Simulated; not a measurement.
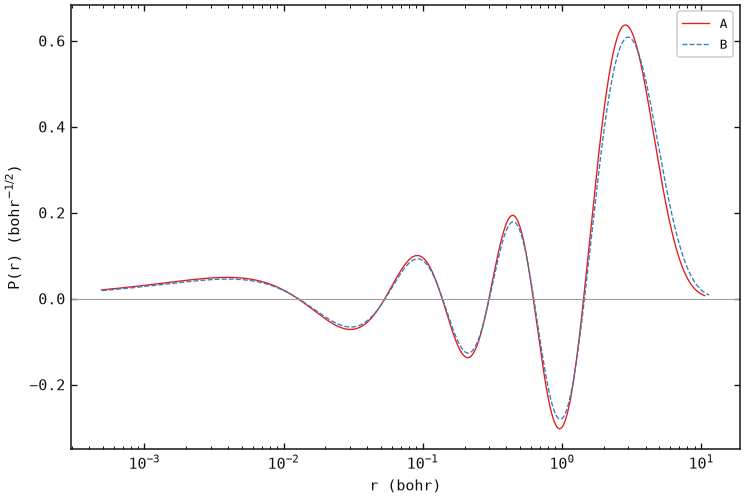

Two nuclei with the same 101 electrons, [Rn] 5f13 7s2 (high spin), were computed: Z = 101.4 with 101 electrons; Z = 101.8 with 101 electrons. Method: scalar-relativistic Kohn-Sham, PBE, spin-polarised, spherical densities, finite nucleus; computed with the in-house radial solver.

The plot shows P(r) = r R(r) of the 7s up orbital in both runs (large components where relativistic).

> Assign A and B.

A is Z = 101.8 with 101 electrons (⟨r⟩ = 3.31 bohr, eigenvalue −9.75 eV); B is Z = 101.4 with 101 electrons (⟨r⟩ = 3.52 bohr, eigenvalue −6.78 eV). The larger nuclear charge pulls the orbital in.

Cost: of two timed runs behind this, the shorter took 0.46 s of wall time and the longer 0.47 s, on one thread (processor not recorded).
